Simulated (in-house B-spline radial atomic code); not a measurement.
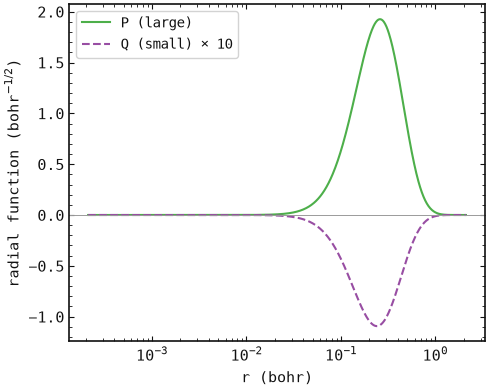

The americium ion Am³⁹⁺ in the configuration [Kr] 4d10 4f9 5p1 (open shells shared over both j by 2j + 1). Computed with an in-house B-spline radial code: Dirac-Hartree-Fock, average of configuration, Fermi nucleus, basis-set limit.

```
Z = 95
electrons = 56.0
configuration = [Kr] 4d10 4f9 5p1
hamiltonian = dirac
method = hf
spin_polarised = False
nucleus = fermi
rms_radius = 5.9048
mass_number = 243
atomic_mass = 243.061379889
speed_of_light = 137.035999084
```

The plot shows the large and small radial components of the 4f7/2 spinor.

Q: Describe it and give its main numbers.

Answer: The spinor has κ = −4: the large component has l = 3 and 0 radial nodes, the small one has l = 4. The small component carries 0.31 % of the norm; ⟨r⟩ = 0.306 bohr and the eigenvalue is −1815 eV.

Cost: the run behind this took 1 s (wall time) on one thread (processor not recorded).
